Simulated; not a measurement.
Given this structure, the end point of a relaxation with DFT PBE, scalar-relativistic, plane waves, PAW, written in its standard cell:

```yaml
crystal:
  lattice:
    - [8.63140, 0.00000, 0.00000]
    - [0.00000, 4.26001, 0.00000]
    - [0.00000, 0.00000, 8.72305]
  atoms:
    - { symbol: Br, position: [0.50000, 0.14198, 0.61819] }
    - { symbol: Br, position: [0.50000, 0.85802, 0.38181] }
    - { symbol: Br, position: [0.50000, 0.64198, 0.88181] }
    - { symbol: Br, position: [0.50000, 0.35802, 0.11819] }
    - { symbol: Br, position: [0.00000, 0.64198, 0.61819] }
    - { symbol: Br, position: [0.00000, 0.35802, 0.38181] }
    - { symbol: Br, position: [0.00000, 0.14198, 0.88181] }
    - { symbol: Br, position: [0.00000, 0.85802, 0.11819] }
```

> What does the kinematic electron diffraction pattern along [100] look like at 200 kV (B = 0.8 Å²)?

The spots form a rectangular net whose two shortest vectors correspond to d = 8.72 Å and 2.13 Å, 90.0° apart. They are 0 0 1 (itself extinct) and 0 2 0. The pattern has symmetry 2mm. The lattice centring (C) removes all reflections that break h + k = 2n; a screw axis and a glide plane both extinguish reflections such as 0 0 1, 0 0 3, 0 0 5; reflections such as 0 2 -2, 0 2 2, 0 2 -6 are allowed by the space group alone, but for these atoms absent or too weak to see.

Strongest reflections with d > 0.80 Å, one of each family (|F|² from tabulated Gaussian fits of the electron scattering factors, times a small damping for the curvature of the Ewald sphere):

```json
{"hkl": "0 0 4", "d (Å)": "2.181", "I (strongest = 100)": "100"}
{"hkl": "0 2 1", "d (Å)": "2.069", "I (strongest = 100)": "41"}
{"hkl": "0 2 3", "d (Å)": "1.718", "I (strongest = 100)": "37"}
{"hkl": "0 0 8", "d (Å)": "1.090", "I (strongest = 100)": "15"}
{"hkl": "0 4 0", "d (Å)": "1.065", "I (strongest = 100)": "13"}
{"hkl": "0 2 7", "d (Å)": "1.076", "I (strongest = 100)": "12"}
```

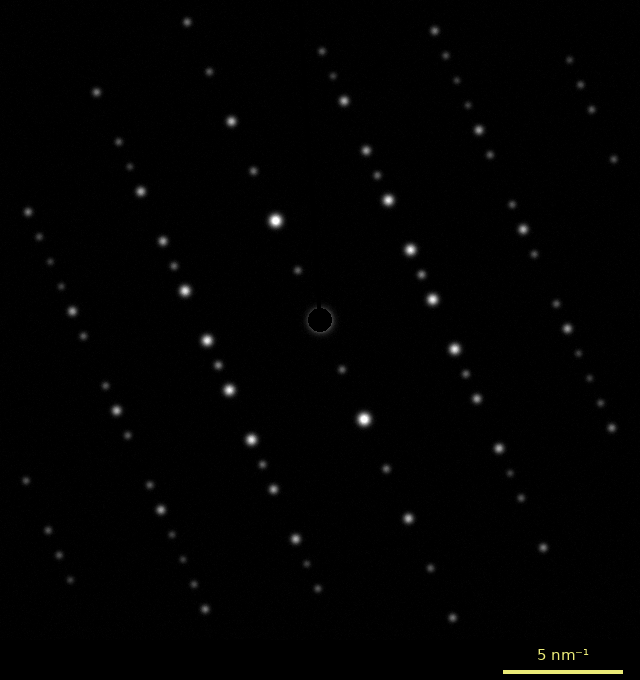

Calculated pattern, seen from the source side with [100] pointing towards the source.

Time and hardware: a run of the PBE cell relaxation behind this (4 atoms in its input) needed 50 s of wall time on 2 threads (processor not recorded). The program was a development build.
